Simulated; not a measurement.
# B10Ru: what a guessed cell relaxes into, part 2 of 4

Where does this trial cell of B10Ru go when cell and atoms are let free?

DFT PBE, scalar-relativistic, plane waves, PAW. The steps go on from the part before.

## 3. Rough relaxation on the coarse mesh

The input, input.yaml:

```yaml
crystal:
  lattice:
    - [4.81283427, 0.0, 0.0]
    - [0.0, 4.81283427, 0.0]
    - [0.0, 0.0, 3.69423082]
  atoms:
    - { symbol: B, position: [0.36287608, 0.0, 0.0] }
    - { symbol: B, position: [0.63712392, 0.0, 0.0] }
    - { symbol: B, position: [0.0, 0.36287608, 0.0] }
    - { symbol: B, position: [0.0, 0.63712392, 0.0] }
    - { symbol: B, position: [0.0, 0.5, 0.5] }
    - { symbol: B, position: [0.5, 0.0, 0.5] }
    - { symbol: B, position: [0.75239769, 0.5, 0.5] }
    - { symbol: B, position: [0.24760231, 0.5, 0.5] }
    - { symbol: B, position: [0.5, 0.75239769, 0.5] }
    - { symbol: B, position: [0.5, 0.24760231, 0.5] }
    - { symbol: Ru, position: [0.0, 0.0, 0.0] }
basis:
  ecutwfc: 420
kpoints:
  mp_grid: { grid: [4, 4, 6] }
hamiltonian:
  xc: pbe
scf:
  occupations: { method: gaussian, width: 0.1 }
  lower_state_search: "off"
output:
  forces: true
  stress: true
  eigenvalues: true
relax:
  adjacent_minimum: "off"
  f_tol: 0.04
  max_steps: 70
  cell: { stress_tol: 0.4 }
```

The run is started by

```console
> dft run input.yaml --threads 1 --pin off --max-ram 2560MiB --backend cpu --events-out ev --progress --plain --runs-dir out
```

Log:

```text
Warning: RAYON_NUM_THREADS=1 ignored (pool sized by the plan → 1); use --threads N
Engine: dft, x86_64-unknown-linux-gnu
Pseudopotentials: kind: paw
Pseudopotential: B, paw, valence charge 3, recommended cutoff 420 eV (normal), B.paw
Pseudopotential: Ru, paw, valence charge 16, recommended cutoff 420 eV (normal), Ru.paw
Functional definition: PBE
  parameter kappa = 0.804
  parameter beta = 0.06672455060314922
  exchange = pbe_x(kappa = kappa, mu = beta*pi^2/3)
  correlation = pbe_c(beta = beta)
Crystal: 11 atoms, lattice volume = 85.571 Å³
Basis set: ecut = 420 eV, 1633 PW (Γ), exchange–correlation on 72×72×50 points (8 copies of the dense FFT grid, shifted against one another)
Bands: 34, of which v1, the nominal top of the filled ones, is band 23 counted from 1 (22 counted from 0)
Symmetry: 16 space group operations
Space group: P4/mmm (ITA 123), of the structure as read, at distance tolerance 4.4e-5 Å
k-points: 24 of 96
Non-local potential: B, projectors of the file, l = 0: 2, l = 1: 2, l = 2: 1
Non-local potential: Ru, projectors of the file, l = 0: 3, l = 1: 2, l = 2: 2, l = 3: 1
PAW form: soft (Blöchl's): semilocal exchange-correlation on the pseudo side does not see the compensation charge
PAW one-centre angular grid: B, 110 points (default); XC on 64 Gauss nodes
PAW one-centre angular grid: Ru, 590 points (default); XC on 64 Gauss nodes
Initial density: superposition of atomic densities (neutral atoms: chi_scale 0, normalization atom), corrected by the library's trained network
Initial wavefunctions: pseudopotential atomic-orbital guess
Functional: x = pbe(κ = 0.804, μ = 0.2195149727645171), c = pbe(β = 0.06672455060314922)
SCF iter   1: F=—  HF=-7399.571208 eV  |F-HF|=—  |Δ(HF+E_count)|=         —  Δρ=1.71e-2  dr2=1.63e-1  ethr=1.77e-3  ⟨swp⟩=7.4  Hψ=4039  notcnv=0  defer=8
preconditioner: auto → Resta (q_TF=auto, 2.460 Å⁻¹)  ε∞=7.5  [insulator: Δε(μ)=0.117 eV  Ē_g=9.694 eV  σ=0.100 eV  W_gap=0.59  n_scr=18 (ndim 8)  ℏωp=24.7 eV  f_vac=0.000  D(μ)=2.50/eV (n_scr^D=18)  ε∞_Penn≈7.5]
SCF iter   2: F=—  HF=-7399.546161 eV  |F-HF|=—  |Δ(HF+E_count)|=   2.50e-2  Δρ=9.03e-3  dr2=5.53e-2  ethr=3.55e-4  ⟨swp⟩=1.0  Hψ=1008  notcnv=0  defer=15
SCF iter   3: F=—  HF=-7399.538426 eV  |F-HF|=—  |Δ(HF+E_count)|=   7.73e-3  Δρ=1.04e-3  dr2=9.87e-4  ethr=1.20e-4  ⟨swp⟩=2.7  Hψ=1287  notcnv=0  defer=15
SCF iter   4: F=—  HF=-7399.538628 eV  |F-HF|=—  |Δ(HF+E_count)|=   2.01e-4  Δρ=4.22e-4  dr2=2.30e-4  ethr=2.15e-6  ⟨swp⟩=1.8  Hψ=923  notcnv=0  defer=15
SCF iter   5: F=—  HF=-7399.538732 eV  |F-HF|=—  |Δ(HF+E_count)|=   1.04e-4  Δρ=1.02e-4  dr2=1.65e-5  ethr=5.00e-7  ⟨swp⟩=2.2  Hψ=1123  notcnv=0  defer=15
SCF iter   6: F=—  HF=-7399.538781 eV  |F-HF|=—  |Δ(HF+E_count)|=   4.83e-5  Δρ=2.27e-5  dr2=5.22e-7  ethr=3.59e-8  ⟨swp⟩=2.0  Hψ=1174  notcnv=0  defer=15
SCF iter   7: F=-7399.538781 eV  HF=-7399.538781 eV  |F-HF|=2.47e-8  |Δ(HF+E_count)|=   3.04e-7  Δρ=6.98e-6  dr2=4.91e-8  ethr=2.17e-10  ⟨swp⟩=10.6  Hψ=3911  notcnv=0
SCF 1 converged in 7 iterations: F = -7399.538781 eV  dr2 = 4.91e-8
relax step   1: F+E_penalty+E_count = -7399.53878094 eV  Δ(F+E_penalty+E_count) = +0.000e0 eV  max|allowed force component| = 2.533e1 eV/Å  Δτ_max = 0.0000 Å  P = +137.169 GPa  Ω = 85.571 Å³  (7 SCF iters, dr2 threshold 1.00e-7 eV, accepted)
Crystal: 11 atoms, lattice volume = 93.887 Å³
Basis set: ecut = 420 eV, 1833 PW (Γ), exchange–correlation on 72×72×50 points (8 copies of the dense FFT grid, shifted against one another)
Initial density: handed on by an earlier stage of this run
Initial wavefunctions: those handed on with the density
SCF iter   1: F=—  HF=-7416.719036 eV  |F-HF|=—  |Δ(HF+E_count)|=         —  Δρ=7.40e-2  dr2=8.30e0  ethr=3.10e-3  ⟨swp⟩=7.1  Hψ=3704  notcnv=0  defer=11
preconditioner: auto → Kerker (q_TF=auto, 2.422 Å⁻¹)  [metal: Δε(μ)=0.008 eV  Ē_g=9.153 eV  σ=0.100 eV  W_gap=0.04  n_scr=18 (ndim 8)  ℏωp=23.6 eV  f_vac=0.001  D(μ)=6.57/eV (n_scr^D=68)]
SCF iter   2: F=—  HF=-7415.145303 eV  |F-HF|=—  |Δ(HF+E_count)|=    1.57e0  Δρ=3.48e-2  dr2=1.97e0  ethr=3.10e-3  ⟨swp⟩=2.5  Hψ=1496  notcnv=0  defer=105
SCF iter   3: F=—  HF=-7414.618306 eV  |F-HF|=—  |Δ(HF+E_count)|=   5.27e-1  Δρ=6.68e-3  dr2=7.99e-2  ethr=3.10e-3  ⟨swp⟩=2.6  Hψ=1291  notcnv=0  defer=105
SCF iter   4: F=—  HF=-7414.599023 eV  |F-HF|=—  |Δ(HF+E_count)|=   1.93e-2  Δρ=2.45e-3  dr2=5.87e-3  ethr=1.74e-4  ⟨swp⟩=2.2  Hψ=1447  notcnv=0  defer=102
SCF iter   5: F=—  HF=-7414.599108 eV  |F-HF|=—  |Δ(HF+E_count)|=   8.58e-5  Δρ=1.00e-3  dr2=1.51e-3  ethr=1.28e-5  ⟨swp⟩=2.5  Hψ=1247  notcnv=0  defer=102
SCF iter   6: F=—  HF=-7414.599292 eV  |F-HF|=—  |Δ(HF+E_count)|=   1.83e-4  Δρ=3.66e-4  dr2=2.53e-4  ethr=3.29e-6  ⟨swp⟩=2.0  Hψ=1011  notcnv=0  defer=102
SCF iter   7: F=—  HF=-7414.599443 eV  |F-HF|=—  |Δ(HF+E_count)|=   1.51e-4  Δρ=8.54e-5  dr2=9.41e-6  ethr=5.51e-7  ⟨swp⟩=2.0  Hψ=1142  notcnv=0  defer=102
SCF iter   8: F=-7414.599450 eV  HF=-7414.599450 eV  |F-HF|=2.95e-7  |Δ(HF+E_count)|=   7.48e-6  Δρ=2.62e-5  dr2=8.69e-7  ethr=2.39e-9  ⟨swp⟩=12.8  Hψ=4438  notcnv=0
SCF 2 converged in 8 iterations: F = -7414.599450 eV  dr2 = 8.69e-7
relax step   2: F+E_penalty+E_count = -7414.59944982 eV  Δ(F+E_penalty+E_count) = -1.506e1 eV  max|allowed force component| = 8.886e0 eV/Å  Δτ_max = 0.1038 Å  P = +74.351 GPa  Ω = 93.887 Å³  energy of the carried Pulay correction = -1.577e-2 eV  (8 SCF iters, dr2 threshold 1.10e-6 eV, accepted)
Crystal: 11 atoms, lattice volume = 102.907 Å³
Basis set: ecut = 420 eV, 2029 PW (Γ), exchange–correlation on 72×72×50 points (8 copies of the dense FFT grid, shifted against one another)
SCF iter   1: F=—  HF=-7421.241083 eV  |F-HF|=—  |Δ(HF+E_count)|=         —  Δρ=4.57e-2  dr2=4.34e0  ethr=3.10e-3  ⟨swp⟩=6.5  Hψ=3451  notcnv=0  defer=7
preconditioner: auto → Kerker (q_TF=auto, 2.386 Å⁻¹)  [metal: Δε(μ)=0.031 eV  Ē_g=8.620 eV  σ=0.100 eV  W_gap=0.17  n_scr=22 (ndim 8)  ℏωp=22.6 eV  f_vac=0.000  D(μ)=5.73/eV (n_scr^D=62)]
SCF iter   2: F=—  HF=-7420.634897 eV  |F-HF|=—  |Δ(HF+E_count)|=   6.06e-1  Δρ=2.16e-2  dr2=1.02e0  ethr=3.10e-3  ⟨swp⟩=2.0  Hψ=1110  notcnv=0  defer=67
SCF iter   3: F=—  HF=-7420.419644 eV  |F-HF|=—  |Δ(HF+E_count)|=   2.15e-1  Δρ=4.41e-3  dr2=2.96e-2  ethr=2.21e-3  ⟨swp⟩=2.5  Hψ=1197  notcnv=0  defer=93
SCF iter   4: F=—  HF=-7420.417790 eV  |F-HF|=—  |Δ(HF+E_count)|=   1.85e-3  Δρ=1.66e-3  dr2=3.89e-3  ethr=6.44e-5  ⟨swp⟩=1.2  Hψ=1002  notcnv=0  defer=104
SCF iter   5: F=—  HF=-7420.418394 eV  |F-HF|=—  |Δ(HF+E_count)|=   6.04e-4  Δρ=4.46e-4  dr2=3.52e-4  ethr=8.46e-6  ⟨swp⟩=2.6  Hψ=1167  notcnv=0  defer=104
SCF iter   6: F=—  HF=-7420.418580 eV  |F-HF|=—  |Δ(HF+E_count)|=   1.86e-4  Δρ=1.29e-4  dr2=3.55e-5  ethr=7.66e-7  ⟨swp⟩=2.1  Hψ=1090  notcnv=0  defer=104
SCF iter   7: F=—  HF=-7420.418604 eV  |F-HF|=—  |Δ(HF+E_count)|=   2.40e-5  Δρ=3.78e-5  dr2=2.43e-6  ethr=7.71e-8  ⟨swp⟩=2.0  Hψ=1103  notcnv=0  defer=104
SCF iter   8: F=-7420.418606 eV  HF=-7420.418606 eV  |F-HF|=7.02e-9  |Δ(HF+E_count)|=   1.40e-6  Δρ=1.01e-5  dr2=1.58e-7  ethr=2.39e-9  ⟨swp⟩=9.9  Hψ=4079  notcnv=0
SCF 3 converged in 8 iterations: F = -7420.418606 eV  dr2 = 1.58e-7
relax step   3: F+E_penalty+E_count = -7420.41860568 eV  Δ(F+E_penalty+E_count) = -5.819e0 eV  max|allowed force component| = 3.317e0 eV/Å  Δτ_max = 0.0501 Å  P = +37.516 GPa  Ω = 102.907 Å³  energy of the carried Pulay correction = -3.131e-2 eV  (8 SCF iters, dr2 threshold 1.10e-6 eV, accepted)
[... from here on, the SCF cycles and remarks between the steps are left out ...]
relax step   4: F+E_penalty+E_count = -7422.81029836 eV  Δ(F+E_penalty+E_count) = -2.392e0 eV  max|allowed force component| = 2.330e0 eV/Å  Δτ_max = 0.0079 Å  P = +11.911 GPa  Ω = 112.510 Å³  energy of the carried Pulay correction = -4.632e-2 eV  (8 SCF iters, dr2 threshold 1.10e-6 eV, accepted)
relax step   5: F+E_penalty+E_count = -7423.95889585 eV  Δ(F+E_penalty+E_count) = -1.149e0 eV  max|allowed force component| = 1.408e0 eV/Å  Δτ_max = 0.0250 Å  P = -2.115 GPa  Ω = 115.359 Å³  energy of the carried Pulay correction = -5.050e-2 eV  (7 SCF iters, dr2 threshold 1.10e-6 eV, accepted)
relax step   6: F+E_penalty+E_count = -7424.78276720 eV  Δ(F+E_penalty+E_count) = -8.239e-1 eV  max|allowed force component| = 5.395e-1 eV/Å  Δτ_max = 0.0261 Å  P = -5.891 GPa  Ω = 112.759 Å³  energy of the carried Pulay correction = -4.669e-2 eV  (6 SCF iters, dr2 threshold 1.10e-6 eV, accepted)
relax step   7: F+E_penalty+E_count = -7425.59826460 eV  Δ(F+E_penalty+E_count) = -8.155e-1 eV  max|allowed force component| = 2.942e-1 eV/Å  Δτ_max = 0.0189 Å  P = -6.321 GPa  Ω = 108.176 Å³  energy of the carried Pulay correction = -3.973e-2 eV  (6 SCF iters, dr2 threshold 1.10e-6 eV, accepted)
relax step   8: F+E_penalty+E_count = -7426.13105727 eV  Δ(F+E_penalty+E_count) = -5.328e-1 eV  max|allowed force component| = 3.615e-1 eV/Å  Δτ_max = 0.0164 Å  P = -2.633 GPa  Ω = 103.455 Å³  energy of the carried Pulay correction = -3.221e-2 eV  (6 SCF iters, dr2 threshold 1.10e-6 eV, accepted)
relax step   9: F+E_penalty+E_count = -7426.17433375 eV  Δ(F+E_penalty+E_count) = -4.328e-2 eV  max|allowed force component| = 3.200e-1 eV/Å  Δτ_max = 0.0041 Å  P = -0.431 GPa  Ω = 101.414 Å³  energy of the carried Pulay correction = -2.884e-2 eV  (6 SCF iters, dr2 threshold 1.10e-6 eV, accepted)
relax step  10: F+E_penalty+E_count = -7426.18108308 eV  Δ(F+E_penalty+E_count) = -6.749e-3 eV  max|allowed force component| = 1.039e-1 eV/Å  Δτ_max = 0.0049 Å  P = -0.994 GPa  Ω = 101.715 Å³  energy of the carried Pulay correction = -2.934e-2 eV  (6 SCF iters, dr2 threshold 1.10e-6 eV, accepted)
relax step  11: F+E_penalty+E_count = -7426.18513200 eV  Δ(F+E_penalty+E_count) = -4.049e-3 eV  max|allowed force component| = 2.794e-2 eV/Å  Δτ_max = 0.0030 Å  P = +0.122 GPa  Ω = 101.137 Å³  energy of the carried Pulay correction = -2.838e-2 eV  (6 SCF iters, dr2 threshold 1.10e-6 eV, accepted)
relax step  12: F+E_penalty+E_count = -7426.57403378 eV  Δ(F+E_penalty+E_count) = -3.889e-1 eV  max|allowed force component| = 3.880e-2 eV/Å  Δτ_max = 0.0000 Å  P = +3.669 GPa  Ω = 101.137 Å³  stress off target by 5.43e0 GPa  SCF on the basis re-selected at this cell (its energy is not comparable with the rows above)  (7 SCF iters)
relax step  13: F+E_penalty+E_count = -7426.60826878 eV  Δ(F+E_penalty+E_count) = -3.424e-2 eV  max|allowed force component| = 6.823e-2 eV/Å  Δτ_max = 0.0043 Å  P = +0.563 GPa  Ω = 102.726 Å³  energy of the carried Pulay correction = -2.813e-3 eV  (6 SCF iters, dr2 threshold 1.10e-6 eV, accepted)
relax step  14: F+E_penalty+E_count = -7426.60978698 eV  Δ(F+E_penalty+E_count) = -1.518e-3 eV  max|allowed force component| = 2.185e-2 eV/Å  Δτ_max = 0.0010 Å  P = +0.014 GPa  Ω = 102.970 Å³  energy of the carried Pulay correction = -3.292e-3 eV  (6 SCF iters, dr2 threshold 1.10e-6 eV, accepted)
iter 1 solved again at ethr=1.59e-7 eV; its pass at ethr=3.10e-3 eV (dr2=7.29e-5 eV) is discarded
SCF iter   1: F=—  HF=-7426.613437 eV  |F-HF|=—  |Δ(HF+E_count)|=         —  Δρ=7.50e-5  dr2=8.08e-7  ethr=1.59e-7  ⟨swp⟩=3.3  Hψ=5736  notcnv=0
preconditioner: auto → Kerker (q_TF=auto, 2.385 Å⁻¹)  [metal: Δε(μ)=0.005 eV  Ē_g=8.476 eV  σ=0.100 eV  W_gap=0.03  n_scr=22 (ndim 8)  ℏωp=22.6 eV  f_vac=0.000  D(μ)=6.25/eV (n_scr^D=70)]
SCF iter   2: F=—  HF=-7426.613406 eV  |F-HF|=—  |Δ(HF+E_count)|=   3.13e-5  Δρ=3.95e-5  dr2=1.67e-7  ethr=1.76e-9  ⟨swp⟩=2.4  Hψ=1288  notcnv=0
iter 3 did not close the SCF: its close was put off for the readings that it lacked (scf_convergence_deferred on its scf_iter line)
SCF iter   3: F=-7426.613407 eV  HF=-7426.613407 eV  |F-HF|=1.29e-8  |Δ(HF+E_count)|=   1.26e-6  Δρ=4.99e-6  dr2=6.44e-9  ethr=3.64e-10  ⟨swp⟩=2.0  Hψ=1267  notcnv=0
iter 4 did not close the SCF: its close was put off for the readings that it lacked (scf_convergence_deferred on its scf_iter line)
SCF iter   4: F=-7426.613407 eV  HF=-7426.613407 eV  |F-HF|=5.49e-10  |Δ(HF+E_count)|=   1.61e-8  Δρ=5.95e-7  dr2=7.19e-10  ethr=1.40e-11  ⟨swp⟩=2.4  Hψ=1278  notcnv=0
iter 5 did not close the SCF: its close was put off for the readings that it lacked (scf_convergence_deferred on its scf_iter line)
SCF iter   5: F=-7426.613407 eV  HF=-7426.613407 eV  |F-HF|=4.00e-11  |Δ(HF+E_count)|=  2.55e-11  Δρ=1.66e-7  dr2=5.66e-11  ethr=1.56e-12  ⟨swp⟩=1.1  Hψ=820  notcnv=0
SCF iter   6: F=-7426.613407 eV  HF=-7426.613407 eV  |F-HF|=1.82e-12  |Δ(HF+E_count)|=  3.64e-12  Δρ=2.90e-8  dr2=1.14e-12  ethr=1.00e-12  ⟨swp⟩=2.7  Hψ=2370  notcnv=0
SCF 15 converged in 6 iterations: F = -7426.613407 eV  dr2 = 1.14e-12
relax step  15: F+E_penalty+E_count = -7426.61340679 eV  Δ(F+E_penalty+E_count) = -3.620e-3 eV  max|allowed force component| = 2.248e-2 eV/Å  Δτ_max = 0.0000 Å  P = +0.008 GPa  Ω = 102.970 Å³  stress off target by 1.15e-1 GPa  SCF on the basis re-selected at this cell (its energy is not comparable with the rows above)  (6 SCF iters)
basis re-selected at this cell: Δ(F+E_penalty+E_count) = -3.620e-3 eV, ΔP = -0.006 GPa vs the last step (what re-selecting the basis moved, of the pressure what is left beyond the Pulay correction that the steps carried, after the strain that the cell walked since its last selection, with what the two solves' SCF thresholds leave and, on support functions, any second-order correction that the steps lacked; it is no measure of the basis error at this ecutwfc). This SCF's stress stands 1.15e-1 GPa from its target on what of the cell is left free (relax.cell.stress_tol is 4.00e-1 GPa) and its largest allowed force component is 2.25e-2 eV/Å (relax.f_tol is 4.00e-2 eV/Å): within both
SCF converged after 6 iterations
Free energy (F): -7426.613407 eV
Harris-Foulkes:  -7426.613407 eV  (|F-HF|=1.82e-12)
Internal energy: -7426.582138 eV  (E = F + TS)
E sigma→0 (E₀):  -7426.597772 eV
Entropy (-TS):   -0.031269 eV (-2.843 meV/atom)
Fermi energy:    8.739813 eV
--- Per-component energies (eV) ---
  E_band       = -184.016569
  E_kinetic    = 976.317680
  E_local      = -2746.531525  (includes V_loc(G=0)·N_el)
  E_nonlocal   = 469.937306
  E_hartree    = 986.878225
  E_xc         = -502.703953
  E_vxc        = -608.366893  (∫ρ·V_xc dr)
  E_paw        = -4247.043893  (= ΣΔE_a)
  E_vpaw       = -249.129367  (= ΣTr[D̂ρ^β])
  E_aug_tail   = -0.000186  (compensation charges beyond the density's cutoff)
  E_ewald      = -2363.435791
  E_smearing   = -0.031269  (= −TS)
  E_closure    = 0.000000  (closes the sum)
  Σ components = -7426.613407   (vs F -7426.613407, Δ=0.00e0)
--- Forces (eV/Å), atoms counted from 1 ---
  atom   1  B      0.02247977     0.00000000     0.00000000
  atom   2  B     -0.02247977     0.00000000     0.00000000
  atom   3  B      0.00000000     0.02247977     0.00000000
  atom   4  B      0.00000000    -0.02247977     0.00000000
  atom   5  B      0.00000000    -0.00000000     0.00000000
  atom   6  B      0.00000000     0.00000000     0.00000000
  atom   7  B     -0.00250108     0.00000000     0.00000000
  atom   8  B      0.00250108     0.00000000     0.00000000
  atom   9  B      0.00000000    -0.00250108     0.00000000
  atom  10  B      0.00000000     0.00250108     0.00000000
  atom  11  Ru    -0.00000000     0.00000000     0.00000000
  max |Σ_I F_I| component: 6.94e-18 eV/Å
--- Stress (GPa, compression-positive) ---
        0.068846       0.000000       0.000000
        0.000000       0.068846       0.000000
        0.000000       0.000000      -0.114663
  P = ⅓ Tr σ = 0.0077 GPa (0.077 kbar)
--- Band table (eV; the first three rows and the last of 24) ---
  k-point 0: bands = ["-63.0986", "-33.1749", "-33.1749", "-32.9853", "-5.5159", "-4.6485", "-1.1254", "-0.0890", "-0.0890", "2.8643", "2.8643", "3.8090", "4.4294", "4.4470", "4.7469", "5.0934", "6.1924", "7.2977", "7.2977", "8.0711", "8.4532", "8.4532", "9.3436", "10.0227", "11.2011", "12.4326", "12.4326", "12.7454", "13.5328", "13.5328", "14.4131", "14.4161", "14.4161", "14.4752"]
  k-point 1: bands = ["-63.0940", "-33.1695", "-33.1695", "-33.0409", "-5.1595", "-4.3149", "-0.8887", "0.2888", "0.2888", "2.9470", "3.1238", "3.1238", "3.3837", "4.0912", "4.5491", "4.7822", "6.9817", "7.4668", "7.4668", "7.9902", "7.9902", "8.0452", "9.0029", "10.3186", "10.3186", "10.9189", "11.2308", "11.6591", "11.6591", "13.0782", "14.1212", "14.7356", "14.7356", "15.9301"]
  k-point 2: bands = ["-63.0849", "-33.1586", "-33.1586", "-33.1510", "-4.1051", "-3.3340", "-0.6426", "0.6991", "0.7893", "1.3465", "1.3465", "3.8027", "3.8027", "4.4447", "4.7380", "5.6951", "6.4862", "6.4862", "6.8565", "7.6111", "7.6111", "7.7963", "8.3939", "8.3939", "9.0033", "9.5939", "9.5939", "11.7810", "12.4629", "13.2928", "13.9367", "14.5404", "14.5404", "15.3601"]
  k-point 23: bands = ["-63.0803", "-33.2055", "-33.1532", "-33.1532", "-2.2991", "-2.2991", "-1.4858", "-1.4858", "-0.7577", "3.0693", "3.3030", "3.4514", "4.1665", "4.2649", "4.3315", "5.3465", "6.0241", "6.0241", "7.0486", "7.0486", "7.3842", "7.5458", "8.0274", "8.0274", "9.2994", "10.5723", "10.5723", "10.9882", "11.7172", "12.6321", "13.2894", "13.2894", "14.3852", "14.3852"]
--- Relaxed structure (13 steps of the walk, 13 accepted, 2 SCFs on fresh bases) ---
  F+E_penalty+E_count = -7426.61340679 eV   max|allowed force component| = 2.248e-2 eV/Å   (the final SCF, on the basis selected at the relaxed cell)
  cell:  # Å, volume = 102.9696 Å³
    - [5.92301451229757, 2.4189707629009125e-33, 0.0]
    - [2.4189707629009125e-33, 5.92301451229757, 0.0]
    - [0.0, 0.0, 2.935104240233825]
  atoms:
    - { symbol: B, position: [0.3478141162422687, -4.403065447836102e-19, 0.0] }
    - { symbol: B, position: [0.6521858837577312, -4.403065447836106e-19, 0.0] }
    - { symbol: B, position: [3.3381379906850463e-19, 0.3478141162422687, 0.0] }
    - { symbol: B, position: [3.338137990685045e-19, 0.6521858837577312, 0.0] }
    - { symbol: B, position: [3.338137990685044e-19, 0.5, 0.49999999999999994] }
    - { symbol: B, position: [0.5, -4.403065447836103e-19, 0.49999999999999994] }
    - { symbol: B, position: [0.7021444006567068, 0.5, 0.49999999999999994] }
    - { symbol: B, position: [0.2978555993432934, 0.5, 0.49999999999999994] }
    - { symbol: B, position: [0.5, 0.7021444006567068, 0.49999999999999994] }
    - { symbol: B, position: [0.5, 0.2978555993432934, 0.49999999999999994] }
    - { symbol: Ru, position: [3.338137990685043e-19, -4.403065447836103e-19, 0.0] }
```

Run time: 2.8 min. Hardware: 1 thread of Intel Xeon at 2.50GHz (Skylake/Cascade Lake), shared host; peak memory 0.42 GiB.

Relaxation path:

```
step  energy from step 1 (eV/cell)  largest force component (eV/Å)  pressure (GPa)  volume (Å³)
   1                        0.0000                         25.3311          137.17        85.57
   2                      -15.0607                          8.8855           74.35        93.89
   3                      -20.8798                          3.3169           37.52       102.91
   4                      -23.2715                          2.3305           11.91       112.51
   5                      -24.4201                          1.4077           -2.12       115.36
   6                      -25.2440                          0.5395           -5.89       112.76
   7                      -26.0595                          0.2942           -6.32       108.18
   8                      -26.5923                          0.3615           -2.63       103.45
   9                      -26.6356                          0.3200           -0.43       101.41
  10                      -26.6423                          0.1039           -0.99       101.71
  11                      -26.6464                          0.0279            0.12       101.14
  12                      -27.0353                          0.0388            3.67       101.14
  13                      -27.0695                          0.0682            0.56       102.73
  14                      -27.0710                          0.0219            0.01       102.97
  15                      -27.0746                          0.0225            0.01       102.97
```

Step 1 is the start. Steps 12, 15 each repeat the geometry before them on a plane-wave basis chosen anew, so the energy can jump there without any move.

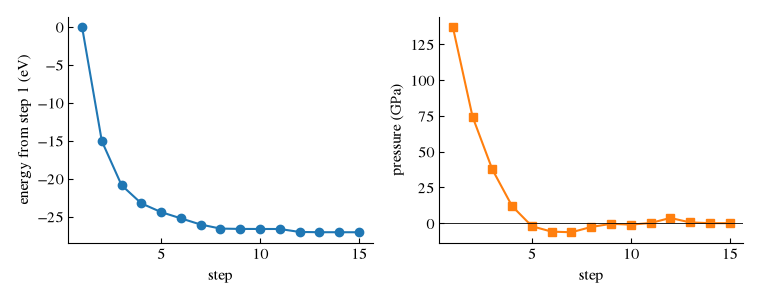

Energy and pressure along the relaxation.

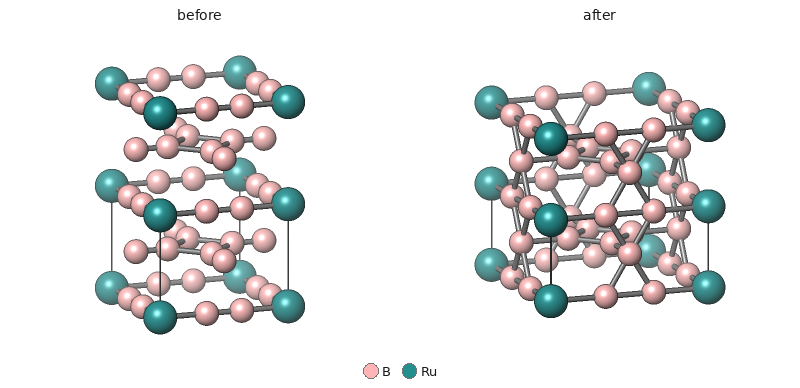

Before and after, at one scale.

|  | before | after | change |
| --- | --- | --- | --- |
| a (Å) | 4.813 | 5.923 | +23.1 % |
| b (Å) | 4.813 | 5.923 | +23.1 % |
| c (Å) | 3.694 | 2.935 | -20.5 % |
| volume (Å³/atom) | 7.78 | 9.36 | +20.3 % |
| shortest distance (Å) | 1.192 | 1.693 | +42.1 % |
| space group (0.01 Å) | P4/mmm | P4/mmm | same |

The run keeps the 16 symmetry operations of the start, so it could not have lowered the symmetry.

(Part 2 of 4 ends here.)
